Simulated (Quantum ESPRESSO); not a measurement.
# Bands of GaS along high-symmetry lines

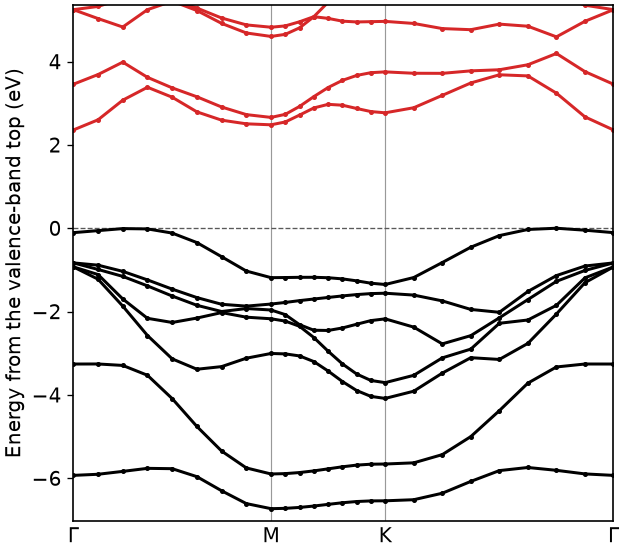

A single layer of GaS with a hexagonal cell, 4.6 Å from its lowest to its highest nuclei, a = 3.630 Å in the plane. The bands below were taken from a PBE calculation by Quantum ESPRESSO (a plane-wave cutoff of 1415 eV). Dots are the computed points. Zero is the top of the valence band.

On the lines shown, the highest filled state is between Γ and K (about 25 % of the way from Γ), the lowest empty one at Γ. The gap between them is 2.36 eV and indirect; the smallest vertical gap is 2.46 eV, at Γ. Another maximum, between Γ and M (about 25 % of the way from Γ), lies only 9 meV lower. The uppermost set of filled bands, seven in number, spans 6.7 eV on these lines. Gaps from PBE tend to fall short of measured ones, often by a third or more.

```
point  highest filled (eV)  lowest empty (eV)  difference (eV)
    Γ                −0.11               2.36             2.46
    M                −1.19               2.48             3.67
    K                −1.35               2.77             4.12
```

Wall times in the study that this comes from, which may hold more runs than are used here (Quantum ESPRESSO's pw.x, PBE, GaS, 4 atoms, cutoff 104 Ry), all on 4 MPI ranks of Arm Neoverse V1, shared host:

| run | k-mesh | wall time |
| --- | --- | --- |
| SCF | 9×9×1 | 60 s |
| bands at fixed density | – | 32 s |

Each time is that of one step. Some steps read the files of earlier runs, which need not all be listed here.

[This study's Quantum ESPRESSO runs used version 7.5.]
